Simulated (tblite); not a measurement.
**Geometry relaxation of C2H5BCl2**

The run: geometry relaxation of C2H5BCl2 (ethyldichloroborane), SMILES CCB(Cl)Cl. Method and program: GFN2-xTB geometry optimisation, gas phase (tblite 0.8.0).

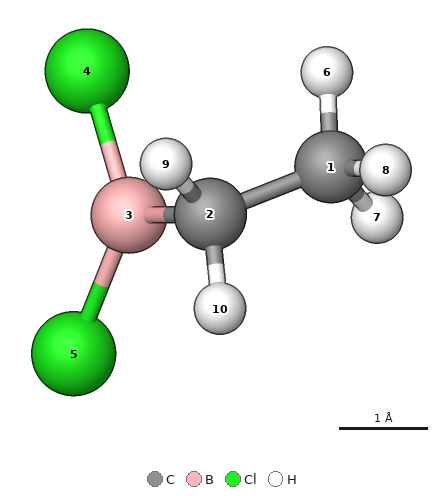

**Figure 1.** The starting structure (ball-and-stick view, seen at a tilt; atoms are numbered from 1 in the order of the input). Bond lengths as drawn: B–C 1.62 Å, B–Cl 1.83 to 1.87 Å, C–C 1.50 Å and C–H 1.09 to 1.13 Å.

### The input
```
{"job": {"kind": "relax", "xc": "GFN2-xTB", "basis": "xTB"}, "charge": 0, "multiplicity": 1}
C     -1.171700     0.273000     0.165200
C     -0.023400    -0.505700    -0.413300
B      1.397900     0.065800     0.120600
Cl     1.905700     1.786600    -0.393700
Cl     2.513000    -0.979400     1.134000
H     -1.156300     1.334100    -0.179500
H     -1.182700     0.255400     1.270600
H     -2.127600    -0.157900    -0.184100
H     -0.026400    -0.486200    -1.501100
H     -0.110800    -1.576400    -0.063700
```

The first line tells a small driver script what to run in tblite; the rest is the geometry in Å.

Run on 1 CPU thread, shared host.

Command:
```bash
OMP_NUM_THREADS=1 python <driver script> task.json out
```

### Log
```
step      E/eV     max force
  0    -468.29263    2.148
  1    -468.49367    1.742
  2    -468.64754    0.962
  3    -468.68317    0.576
  4    -468.69655    0.369
  5    -468.70099    0.207
  6    -468.70385    0.185
  7    -468.70507    0.088
  8    -468.70567    0.064
  9    -468.70609    0.073
 10    -468.70641    0.064
 11    -468.70669    0.050
 12    -468.70691    0.033
 13    -468.70703    0.028
 14    -468.70709    0.021
 15    -468.70713    0.021
 16    -468.70717    0.022
 17    -468.70723    0.029
 18    -468.70730    0.032
 19    -468.70738    0.032
 20    -468.70749    0.046
 21    -468.70765    0.051
 22    -468.70781    0.038
 23    -468.70791    0.030
 24    -468.70797    0.028
 25    -468.70802    0.025
 26    -468.70810    0.031
 27    -468.70817    0.027
 28    -468.70824    0.024
 29    -468.70830    0.025
 30    -468.70838    0.029
 31    -468.70846    0.030
 32    -468.70854    0.024
 33    -468.70859    0.023
 34    -468.70865    0.034
 35    -468.70873    0.040
 36    -468.70885    0.037
 37    -468.70898    0.033
 38    -468.70908    0.028
 39    -468.70918    0.033
 40    -468.70931    0.043
 41    -468.70948    0.041
 42    -468.70966    0.046
 43    -468.70981    0.036
 44    -468.70993    0.037
 45    -468.71009    0.046
 46    -468.71035    0.047
 47    -468.71069    0.048
 48    -468.71095    0.043
 49    -468.71117    0.036
 50    -468.71125    0.052
 51    -468.71144    0.035
 52    -468.71152    0.029
 53    -468.71166    0.030
 54    -468.71180    0.039
 55    -468.71200    0.044
 56    -468.71223    0.049
 57    -468.71256    0.050
 58    -468.71302    0.057
 59    -468.71382    0.078
 60    -468.71478    0.150
 61    -468.70554    0.385
 62    -468.71601    0.105
 63    -468.71682    0.095
 64    -468.71959    0.219
 65    -468.72152    0.099
 66    -468.72252    0.102
 67    -468.72319    0.236
 68    -468.72516    0.093
 69    -468.72616    0.080
 70    -468.72856    0.134
 71    -468.72921    0.071
 72    -468.72999    0.068
 73    -468.73090    0.057
 74    -468.73126    0.059
 75    -468.73158    0.051
 76    -468.73197    0.063
 77    -468.73224    0.065
 78    -468.73253    0.071
 79    -468.73276    0.029
 80    -468.73293    0.027
 81    -468.73316    0.034
 82    -468.73328    0.032
 83    -468.73345    0.033
 84    -468.73362    0.041
 85    -468.73371    0.040
 86    -468.73379    0.036
 87    -468.73386    0.030
 88    -468.73393    0.018
 89    -468.73401    0.021
 90    -468.73407    0.016
 91    -468.73409    0.007
```

### Trajectory as extended XYZ (Å, eV, eV/Å), 10 of the 92 frames kept, from step=0 to step=91
```
10
Properties=species:S:1:pos:R:3:forces:R:3 step=0 energy=-468.29263
C    -1.1717    0.2730    0.1652   -1.3280   0.9370   0.0380
C    -0.0234   -0.5057   -0.4133    1.5910  -1.0490   0.9910
B     1.3979    0.0658    0.1206    0.8760   0.3870  -0.0710
Cl    1.9057    1.7866   -0.3937   -0.4120  -1.9300   0.7210
Cl    2.5130   -0.9794    1.1340   -1.0920   1.2980  -1.0580
H    -1.1563    1.3341   -0.1795    0.0730  -0.7530   0.3620
H    -1.1827    0.2554    1.2706    0.1140   0.0340  -0.6240
H    -2.1276   -0.1579   -0.1841    0.3740   0.1870   0.1960
H    -0.0264   -0.4862   -1.5011   -0.1980  -0.0290   0.0010
H    -0.1108   -1.5764   -0.0637    0.0020   0.9170  -0.5560
10
Properties=species:S:1:pos:R:3:forces:R:3 step=10 energy=-468.70641
C    -1.1871    0.2842    0.1636    0.0470  -0.0390  -0.0200
C     0.0115   -0.5132   -0.3836    0.0040   0.0130   0.0010
B     1.4114    0.0669    0.0994   -0.0040  -0.0030  -0.0080
Cl    1.8956    1.6569   -0.3308   -0.0020   0.0160   0.0080
Cl    2.4696   -0.8736    1.0705    0.0360   0.0030   0.0140
H    -1.1441    1.3190   -0.1661    0.0120  -0.0140   0.0010
H    -1.1848    0.2676    1.2507   -0.0200   0.0060  -0.0110
H    -2.1154   -0.1577   -0.1879   -0.0160   0.0230   0.0010
H    -0.0381   -0.4841   -1.4766   -0.0360  -0.0170   0.0420
H    -0.1009   -1.5568   -0.0842   -0.0200   0.0120  -0.0280
10
Properties=species:S:1:pos:R:3:forces:R:3 step=20 energy=-468.70749
C    -1.1835    0.2845    0.1636   -0.0070  -0.0050  -0.0100
C     0.0113   -0.5189   -0.3804    0.0040  -0.0140   0.0030
B     1.4131    0.0630    0.0986   -0.0230   0.0020   0.0050
Cl    1.8812    1.6609   -0.3235   -0.0030   0.0060   0.0010
Cl    2.4848   -0.8662    1.0673    0.0060  -0.0040  -0.0090
H    -1.1268    1.3187   -0.1683   -0.0010  -0.0240   0.0390
H    -1.1933    0.2657    1.2513    0.0060   0.0190  -0.0360
H    -2.1158   -0.1451   -0.1952    0.0140   0.0140  -0.0010
H    -0.0471   -0.4899   -1.4718    0.0070  -0.0060  -0.0030
H    -0.1061   -1.5634   -0.0866   -0.0020   0.0120   0.0110
10
Properties=species:S:1:pos:R:3:forces:R:3 step=30 energy=-468.70838
C    -1.1802    0.2876    0.1586   -0.0130   0.0100   0.0030
C     0.0098   -0.5288   -0.3753    0.0000  -0.0070   0.0090
B     1.4084    0.0619    0.1003    0.0020  -0.0080  -0.0070
Cl    1.8492    1.6710   -0.3098    0.0060   0.0050   0.0060
Cl    2.5044   -0.8631    1.0452    0.0010  -0.0050  -0.0090
H    -1.1020    1.3256   -0.1562   -0.0070  -0.0270  -0.0020
H    -1.2001    0.2604    1.2458   -0.0150  -0.0040  -0.0240
H    -2.1159   -0.1214   -0.2156    0.0250   0.0120   0.0100
H    -0.0425   -0.5145   -1.4673   -0.0060   0.0100  -0.0060
H    -0.1132   -1.5694   -0.0707    0.0070   0.0130   0.0190
10
Properties=species:S:1:pos:R:3:forces:R:3 step=40 energy=-468.70931
C    -1.1837    0.2919    0.1510   -0.0220   0.0220   0.0110
C     0.0097   -0.5311   -0.3619   -0.0090  -0.0080   0.0200
B     1.4117    0.0652    0.0957    0.0010  -0.0180   0.0200
Cl    1.8343    1.6863   -0.2803    0.0040   0.0080  -0.0030
Cl    2.5320   -0.8778    0.9958    0.0050   0.0050  -0.0190
H    -1.0881    1.3315   -0.1536   -0.0180  -0.0260  -0.0020
H    -1.2279    0.2550    1.2372   -0.0120   0.0100  -0.0240
H    -2.1151   -0.1050   -0.2471    0.0360   0.0140   0.0190
H    -0.0466   -0.5436   -1.4539    0.0190  -0.0040  -0.0030
H    -0.1087   -1.5630   -0.0279   -0.0030  -0.0050  -0.0190
10
Properties=species:S:1:pos:R:3:forces:R:3 step=51 energy=-468.71144
C    -1.1988    0.3039    0.1345   -0.0130   0.0170  -0.0010
C     0.0079   -0.5354   -0.3144   -0.0090   0.0000   0.0050
B     1.4195    0.0645    0.1071    0.0000  -0.0170   0.0200
Cl    1.8003    1.7089   -0.2079   -0.0090   0.0130   0.0150
Cl    2.6205   -0.9151    0.8514   -0.0070   0.0010  -0.0080
H    -1.0792    1.3410   -0.1693   -0.0010  -0.0190  -0.0110
H    -1.3024    0.2746    1.2168    0.0280   0.0050  -0.0210
H    -2.1147   -0.0827   -0.3066    0.0290  -0.0030   0.0110
H    -0.0183   -0.5940   -1.4072   -0.0210  -0.0040  -0.0080
H    -0.1170   -1.5564    0.0505    0.0040   0.0080  -0.0010
10
Properties=species:S:1:pos:R:3:forces:R:3 step=61 energy=-468.70554
C    -1.2036    0.3441    0.0670   -0.1250   0.0880   0.0340
C     0.0078   -0.5529   -0.2192   -0.0430  -0.0340  -0.0220
B     1.4330    0.0517    0.1281    0.1690   0.1510   0.0330
Cl    1.6656    1.7682    0.1906    0.0520  -0.3620   0.0270
Cl    2.8004   -0.9929    0.3785   -0.2750   0.2660  -0.0450
H    -1.0798    1.3585   -0.3168    0.1400  -0.1890   0.0080
H    -1.3761    0.4168    1.1437    0.0000  -0.0350  -0.2060
H    -2.0853   -0.0814   -0.4116   -0.0030   0.0280   0.1630
H     0.0056   -0.7910   -1.2914    0.0260   0.0220   0.0650
H    -0.1498   -1.5118    0.2859    0.0580   0.0660  -0.0570
10
Properties=species:S:1:pos:R:3:forces:R:3 step=71 energy=-468.72921
C    -1.2030    0.3459    0.0493   -0.0150   0.0060   0.0080
C     0.0031   -0.5530   -0.2399   -0.0090  -0.0110   0.0250
B     1.4185    0.0531    0.1495    0.0310   0.0490  -0.0410
Cl    1.6533    1.7413    0.3673   -0.0120  -0.0650   0.0120
Cl    2.7831   -0.9857    0.3118   -0.0050   0.0200   0.0050
H    -1.1032    1.2947   -0.4710   -0.0230  -0.0030   0.0010
H    -1.2834    0.5495    1.1146    0.0310   0.0010  -0.0210
H    -2.1231   -0.1358   -0.2729    0.0180   0.0120  -0.0270
H     0.0133   -0.7862   -1.3112   -0.0060   0.0180   0.0260
H    -0.1409   -1.5146    0.2575   -0.0110  -0.0270   0.0100
10
Properties=species:S:1:pos:R:3:forces:R:3 step=81 energy=-468.73316
C    -1.1977    0.3632    0.0113    0.0110  -0.0210  -0.0060
C     0.0011   -0.5624   -0.2196   -0.0060  -0.0050  -0.0020
B     1.4194    0.0448    0.1585   -0.0130   0.0310   0.0000
Cl    1.5956    1.6770    0.6554    0.0130  -0.0110  -0.0020
Cl    2.8319   -0.9383    0.0758   -0.0100   0.0050  -0.0070
H    -1.1190    1.2557   -0.6029    0.0260   0.0130  -0.0070
H    -1.2468    0.6735    1.0516   -0.0040  -0.0100   0.0040
H    -2.1236   -0.1461   -0.2425   -0.0090  -0.0090   0.0040
H     0.0103   -0.8675   -1.2715    0.0040   0.0030   0.0180
H    -0.1536   -1.4906    0.3389   -0.0110   0.0050   0.0000
10
Properties=species:S:1:pos:R:3:forces:R:3 step=91 energy=-468.73409
C    -1.1976    0.3657   -0.0004    0.0010   0.0000   0.0010
C    -0.0007   -0.5671   -0.2034    0.0000   0.0000   0.0020
B     1.4181    0.0487    0.1583    0.0040   0.0020   0.0010
Cl    1.5915    1.6586    0.7216    0.0010  -0.0070  -0.0020
Cl    2.8398   -0.9104   -0.0137   -0.0050   0.0050   0.0010
H    -1.0950    1.2580   -0.6123    0.0000  -0.0010   0.0010
H    -1.2687    0.6752    1.0391    0.0000   0.0000  -0.0050
H    -2.1215   -0.1370   -0.2749    0.0000   0.0010   0.0010
H     0.0104   -0.9059   -1.2440    0.0000   0.0010  -0.0010
H    -0.1585   -1.4765    0.3845    0.0010  -0.0020   0.0000
```

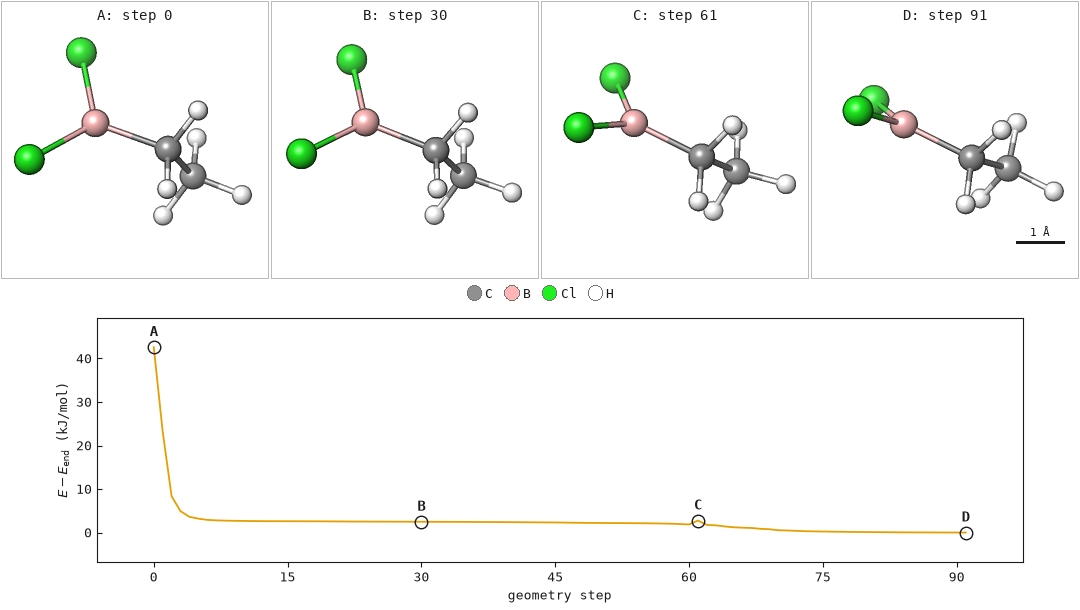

**Figure 2.** Frames of the relaxation (ball-and-stick view, seen at a tilt) above the curves, on which the letters mark them (steps are counted from 0).

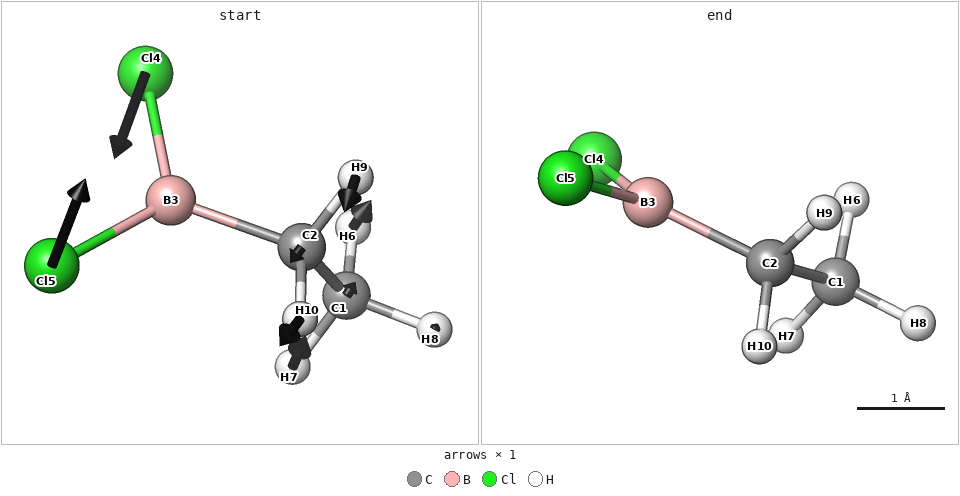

**Figure 3.** Before (left) and after (right) the relaxation, at one scale (ball-and-stick view, seen at a tilt). The black arrows give the displacements, at true length. The atom that moves furthest after the best rigid fit is Cl5 (1.19 Å). By element the largest moves are Cl 1.19 Å, H 0.52 Å, C 0.23 Å, B 0.04 Å. Distances before and after: B3–Cl4 1.866 → 1.714 Å, B3–Cl5 1.834 → 1.724 Å, C2–H10 1.130 → 1.094 Å, C2–B3 1.622 → 1.588 Å. Among the angles that change: C1–C2–B3 111.1° → 115.6°, H9–C2–H10 109.0° → 104.8°, C2–B3–Cl4 118.2° → 122.0°. The energy falls by 42.6 kJ/mol in 91 geometry steps. Largest force component: 1.9 eV/Å at the start, 0.007 eV/Å at the end. (Atoms are counted from 1 in the order of the input.)

### Results in brief

| quantity | value |
| --- | --- |
| outcome | converged |
| total energy | −468.7341 eV |
| peak memory | 0.19 GiB |

Run time: a run of the GFN2-xTB geometry optimisation behind this (10 atoms in its input) took 0.67 s (wall time) on one thread of Arm Neoverse N1. The machine was shared, so the time is rough.
